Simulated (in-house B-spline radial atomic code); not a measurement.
# Lu⁴⁸⁺: other nuclei and constants

Aim: how the energy and levels of Lu⁴⁸⁺ answer to the model or size of the nucleus and the speed of light.

Method: Dirac-Hartree-Fock, average of configuration, Fermi nucleus, basis-set limit. Code: in-house B-spline radial atomic code version 1.

**1. The atom as given**

| Item | Value |
| --- | --- |
| element | lutetium (Z = 71) |
| charge | +48 |
| electrons | 23 |
| configuration | [Ar] 3d5 |
| Hamiltonian | Dirac-Coulomb |
| nucleus | Fermi, rms radius 5.370 fm |

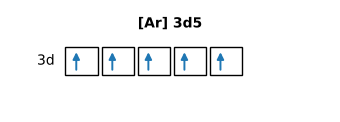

Outer shells as boxes.

The boxes draw the filling by Hund's rule, which heavy ions in jj coupling don't follow; these runs average over all states of the configuration.

The run's settings:

```ini
Z = 71
electrons = 23.0
configuration = [Ar] 3d5
hamiltonian = dirac
method = hf
spin_polarised = False
nucleus = fermi
rms_radius = 5.37
mass_number = 175
atomic_mass = 174.940777211
speed_of_light = 137.035999084
```

From the earlier run of the reference: total energy -12629.777101 hartree (electron-nucleus part -28658.8116, recoil term 0.02698512). Levels, eight at most:

| orbital | occupation | energy (eV) | <r> (bohr) |
| --- | --- | --- | --- |
| 2s1/2 | 2 | -13793.8 | 0.08071 |
| 2p1/2 | 2 | -13288.9 | 0.06705 |
| 2p3/2 | 4 | -12156.9 | 0.07447 |
| 3s1/2 | 2 | -5064.88 | 0.2026 |
| 3p1/2 | 2 | -4851.11 | 0.1920 |
| 3p3/2 | 4 | -4579.33 | 0.2039 |
| 3d3/2 | 2 | -4278.86 | 0.1767 |
| 3d5/2 | 3 | -4218.05 | 0.1804 |

**2. Gaussian nucleus**

The settings differ from step 1 so:

```diff
@@ -6,3 +6,3 @@
 spin_polarised = False
-nucleus = fermi
+nucleus = gauss
 rms_radius = 5.37
```

From the run's result record (rounded, not every field):

```text
{
  "status": "converged",
  "iterations": 7,
  "energy [hartree]": {"total": -12629.7894561, "kinetic": 14253.9135084, "nuclear": -28658.9185528, "coulomb": 1962.30948059, "exact_exchange": -187.093892318},
  "breit [hartree]": {"gaunt": 15.17161, "retardation": -1.529794, "frequency_dependence": -0.2643972},
  "qed [hartree]": {"self_energy": 11.89936, "uehling": -2.137741, "wichmann_kroll": 0.07969037},
  "recoil [hartree]": 0.02698516,
  "total_with_corrections [hartree]": -12606.5437341,
  "orbitals [hartree, bohr; first row names the columns]": [
    ["name", "occ", "eps", "<r>"],
    ["1s1/2", 2.0, -2447.7596673, 0.019317],
    ["2s1/2", 2.0, -506.91179817, 0.080709],
    ["2p1/2", 2.0, -488.35802021, 0.067047],
    ["2p3/2", 4.0, -446.75799986, 0.07447],
    ["3s1/2", 2.0, -186.13108719, 0.20258],
    ["3p1/2", 2.0, -178.27485933, 0.19198],
    ["3p3/2", 4.0, -168.28720607, 0.20391],
    ["3d3/2", 2.0, -157.24527581, 0.17667],
    ["3d5/2", 3.0, -155.01054274, 0.18036]
  ],
  "sum_r [bohr^k]": {"-1": 403.6699, "1": 3.131225, "2": 0.6115912},
  "energy_minus_base [hartree]": -0.0123555983,
  "energy_minus_base_with_corrections [hartree]": -0.012612007
}
```

Run time: 0.38 s. Hardware: 1 thread, shared host.

energy_minus_base is the energy less that of the reference run.

**3. Uniform sphere**

The settings differ from step 2 so:

```diff
@@ -6,3 +6,3 @@
 spin_polarised = False
-nucleus = gauss
+nucleus = sphere
 rms_radius = 5.37
```

From the record:

```text
{
  "status": "converged",
  "iterations": 7,
  "energy [hartree]": {"total": -12629.7740312, "kinetic": 14253.7962246, "nuclear": -28658.7851525, "coulomb": 1962.30859027, "exact_exchange": -187.09369354},
  "breit [hartree]": {"gaunt": 15.17156, "retardation": -1.529794, "frequency_dependence": -0.2643965},
  "qed [hartree]": {"self_energy": 11.89943, "uehling": -2.137296, "wichmann_kroll": 0.07968746},
  "recoil [hartree]": 0.0269851,
  "total_with_corrections [hartree]": -12606.5278546,
  "orbitals [hartree, bohr; first row names the columns]": [
    ["name", "occ", "eps", "<r>"],
    ["1s1/2", 2.0, -2447.7533099, 0.019317],
    ["2s1/2", 2.0, -506.91090311, 0.080709],
    ["2p1/2", 2.0, -488.35801598, 0.067047],
    ["2p3/2", 4.0, -446.75803611, 0.07447],
    ["3s1/2", 2.0, -186.13086788, 0.20258],
    ["3p1/2", 2.0, -178.27485696, 0.19198],
    ["3p3/2", 4.0, -168.28721535, 0.20391],
    ["3d3/2", 2.0, -157.2452843, 0.17667],
    ["3d5/2", 3.0, -155.01055079, 0.18036]
  ],
  "sum_r [bohr^k]": {"-1": 403.6679, "1": 3.131226, "2": 0.6115915},
  "energy_minus_base [hartree]": 0.00306938996,
  "energy_minus_base_with_corrections [hartree]": 0.00326758
}
```

Run time: 0.36 s. Hardware: 1 thread, shared host.

**4. Nearly point-like nucleus (rms radius 0.01 fm)**

The settings differ from step 3 so:

```diff
@@ -6,4 +6,4 @@
 spin_polarised = False
-nucleus = sphere
-rms_radius = 5.37
+nucleus = gauss
+rms_radius = 0.01
 mass_number = 175
```

From the record:

```text
{
  "status": "converged",
  "iterations": 7,
  "energy [hartree]": {"total": -12631.6542556, "kinetic": 14265.2252678, "nuclear": -28672.1784276, "coulomb": 1962.4166689, "exact_exchange": -187.117764653},
  "breit [hartree]": {"gaunt": 15.17811, "retardation": -1.529829, "frequency_dependence": -0.2644935},
  "qed [hartree]": {"self_energy": 11.90098, "uehling": -2.162081, "wichmann_kroll": 0.07996819},
  "recoil [hartree]": 0.02699162,
  "total_with_corrections [hartree]": -12608.4246091,
  "orbitals [hartree, bohr; first row names the columns]": [
    ["name", "occ", "eps", "<r>"],
    ["1s1/2", 2.0, -2448.5286022, 0.01931],
    ["2s1/2", 2.0, -507.0195578, 0.080693],
    ["2p1/2", 2.0, -488.35878437, 0.067046],
    ["2p3/2", 4.0, -446.75363085, 0.074471],
    ["3s1/2", 2.0, -186.15747028, 0.20255],
    ["3p1/2", 2.0, -178.27521494, 0.19198],
    ["3p3/2", 4.0, -168.28608694, 0.20391],
    ["3d3/2", 2.0, -157.24425171, 0.17667],
    ["3d5/2", 3.0, -155.00957253, 0.18037]
  ],
  "sum_r [bohr^k]": {"-1": 403.8335, "1": 3.131133, "2": 0.6115632},
  "energy_minus_base [hartree]": -1.87715506,
  "energy_minus_base_with_corrections [hartree]": -1.89348693
}
```

Run time: 1.1 s. Hardware: 1 thread, shared host.

**5. Rms radius × 0.98**

The settings differ from step 4 so:

```diff
@@ -6,4 +6,4 @@
 spin_polarised = False
-nucleus = gauss
-rms_radius = 0.01
+nucleus = fermi
+rms_radius = 5.2626
 mass_number = 175
```

From the record:

```text
{
  "status": "converged",
  "iterations": 7,
  "energy [hartree]": {"total": -12629.8404692, "kinetic": 14254.1810206, "nuclear": -28659.2393542, "coulomb": 1962.31240792, "exact_exchange": -187.094543493},
  "breit [hartree]": {"gaunt": 15.17179, "retardation": -1.529795, "frequency_dependence": -0.2643999},
  "qed [hartree]": {"self_energy": 11.89944, "uehling": -2.13812, "wichmann_kroll": 0.07969689},
  "recoil [hartree]": 0.02698534,
  "total_with_corrections [hartree]": -12606.5948741,
  "orbitals [hartree, bohr; first row names the columns]": [
    ["name", "occ", "eps", "<r>"],
    ["1s1/2", 2.0, -2447.780706, 0.019317],
    ["2s1/2", 2.0, -506.91474111, 0.080708],
    ["2p1/2", 2.0, -488.35804392, 0.067047],
    ["2p3/2", 4.0, -446.75788045, 0.07447],
    ["3s1/2", 2.0, -186.13180753, 0.20258],
    ["3p1/2", 2.0, -178.27486982, 0.19198],
    ["3p3/2", 4.0, -168.28717548, 0.20391],
    ["3d3/2", 2.0, -157.24524781, 0.17667],
    ["3d5/2", 3.0, -155.01051622, 0.18036]
  ],
  "sum_r [bohr^k]": {"-1": 403.6736, "1": 3.131223, "2": 0.6115905},
  "energy_minus_base [hartree]": -0.0633686203,
  "energy_minus_base_with_corrections [hartree]": -0.06375199
}
```

Run time: 0.39 s. Hardware: 1 thread, shared host.

**6. Rms radius × 1.02**

The settings differ from step 5 so:

```diff
@@ -7,3 +7,3 @@
 nucleus = fermi
-rms_radius = 5.2626
+rms_radius = 5.4774
 mass_number = 175
```

From the record:

```text
{
  "status": "converged",
  "iterations": 9,
  "energy [hartree]": {"total": -12629.7128557, "kinetic": 14253.4539074, "nuclear": -28658.3789174, "coulomb": 1962.30506517, "exact_exchange": -187.092910932},
  "breit [hartree]": {"gaunt": 15.17135, "retardation": -1.529793, "frequency_dependence": -0.2643933},
  "qed [hartree]": {"self_energy": 11.89933, "uehling": -2.136795, "wichmann_kroll": 0.07967908},
  "recoil [hartree]": 0.02698489,
  "total_with_corrections [hartree]": -12606.4664938,
  "orbitals [hartree, bohr; first row names the columns]": [
    ["name", "occ", "eps", "<r>"],
    ["1s1/2", 2.0, -2447.7280835, 0.019317],
    ["2s1/2", 2.0, -506.90737154, 0.080709],
    ["2p1/2", 2.0, -488.35798998, 0.067047],
    ["2p3/2", 4.0, -446.7581801, 0.07447],
    ["3s1/2", 2.0, -186.13000342, 0.20258],
    ["3p1/2", 2.0, -178.2748451, 0.19198],
    ["3p3/2", 4.0, -168.2872523, 0.20391],
    ["3d3/2", 2.0, -157.24531815, 0.17667],
    ["3d5/2", 3.0, -155.01058286, 0.18036]
  ],
  "sum_r [bohr^k]": {"-1": 403.663, "1": 3.131229, "2": 0.6115924},
  "energy_minus_base [hartree]": 0.0642448214,
  "energy_minus_base_with_corrections [hartree]": 0.064628377
}
```

It took 0.45 s on 1 thread, shared host.

**7. Speed of light × 0.95**

The run's settings:

```ini
Z = 71
electrons = 23.0
configuration = [Ar] 3d5
hamiltonian = dirac
method = hf
spin_polarised = False
nucleus = fermi
rms_radius = 5.37
mass_number = 175
atomic_mass = 174.940777211
speed_of_light = 130.1841991298
```

From the record:

```text
{
  "status": "converged",
  "iterations": 7,
  "energy [hartree]": {"total": -12719.2621884, "kinetic": 14584.4400612, "nuclear": -29091.0273177, "coulomb": 1976.02930623, "exact_exchange": -188.704238083},
  "orbitals [hartree, bohr; first row names the columns]": [
    ["name", "occ", "eps", "<r>"],
    ["1s1/2", 2.0, -2470.2009002, 0.019078],
    ["2s1/2", 2.0, -513.0879032, 0.079669],
    ["2p1/2", 2.0, -494.10257678, 0.066013],
    ["2p3/2", 4.0, -447.0014794, 0.074312],
    ["3s1/2", 2.0, -187.83731209, 0.20068],
    ["3p1/2", 2.0, -179.84064922, 0.19008],
    ["3p3/2", 4.0, -168.52653903, 0.20346],
    ["3d3/2", 2.0, -157.42523198, 0.17623],
    ["3d5/2", 3.0, -154.94529985, 0.18034]
  ],
  "sum_r [bohr^k]": {"-1": 409.76, "1": 3.115612, "2": 0.6064101},
  "energy_minus_base [hartree]": -89.4850878
}
```

Wall time 0.22 s (1 thread, shared host).

**8. Results**

All values are changes from the reference run; energy changes under 3e-04 eV count as noise.

| change | Δ total energy (eV) | Δ 1s1/2 level (eV) | Δ 3d5/2 level (eV) |
| --- | --- | --- | --- |
| Gaussian nucleus | -0.3362 | -0.1385 | +0.0001822 |
| uniform sphere | +0.08352 | +0.03445 | -3.668e-05 |
| nearly point-like nucleus (rms radius 0.01 fm) | -51.08 | -21.06 | +0.02658 |
| rms radius × 0.98 | -1.724 | -0.711 | +0.000904 |
| rms radius × 1.02 | +1.748 | +0.7209 | -0.0009095 |
| speed of light × 0.95 | -2435 | -610.8 | +1.776 |

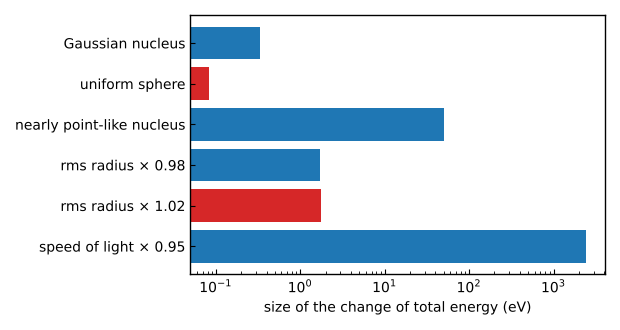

Size of each change on a logarithmic scale; red raises the energy, blue lowers it.

The largest shift, -2435 eV, belongs to the run "speed of light × 0.95". A radius 2 % larger raises the energy by 1.75 eV, and one 2 % smaller lowers it by 1.72 eV. At a fixed rms radius the shape of the nuclear charge matters less than that: at most 0.34 eV.
